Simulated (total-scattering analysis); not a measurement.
# Pair distribution function of liquid B₂O₃

70 atoms of liquid B₂O₃ at 1500 K were simulated by ab initio molecular dynamics, DFT, PBE, plane waves, PAW, Langevin thermostat, no spin, fixed volume, run in the unnamed code. The density is 1.71 g/cm³. All curves are averages over 0.7 ps. That is long enough for bond lengths and angles, too short for slow changes of the network. It starts from the last frame of a classical run.

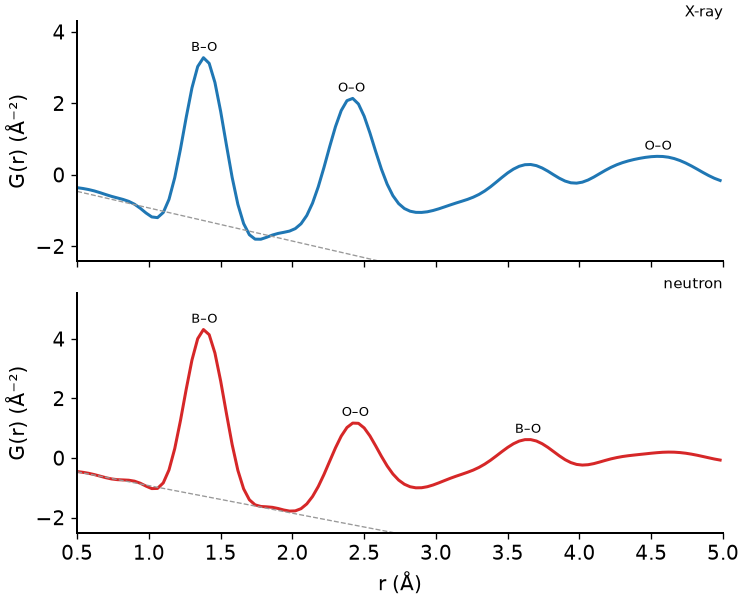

In the X-ray curve the peak at 1.38 Å comes mainly from B–O pairs, that at 2.41 Å from O–O pairs and that at 4.55 Å from O–O pairs. In the neutron curve the peak at 1.39 Å comes mainly from B–O pairs, that at 2.44 Å from O–O pairs and that at 3.64 Å from B–O pairs. X-rays bring out O–O (50 % of their weight at Q = 0, 32 % for neutrons), neutrons B–B (19 % against 9 %). For neutrons the sample is taken to hold ¹¹B alone, not the natural mixture. At small r no two atoms meet, and G(r) follows −4πρ₀r (dashed) with ρ₀ = 0.0737 atoms per Å³. Measured curves are checked by that slope. The curves include the broadening of a measurement up to Q = 20 Å⁻¹ with a Lorch window.

Run time: 62 min on 4 threads of Arm Neoverse V2, shared host (unnamed code, dynamics of 986 steps, PBE, B2O3, 70 atoms, k-mesh 1×1×1, cutoff 420 eV).
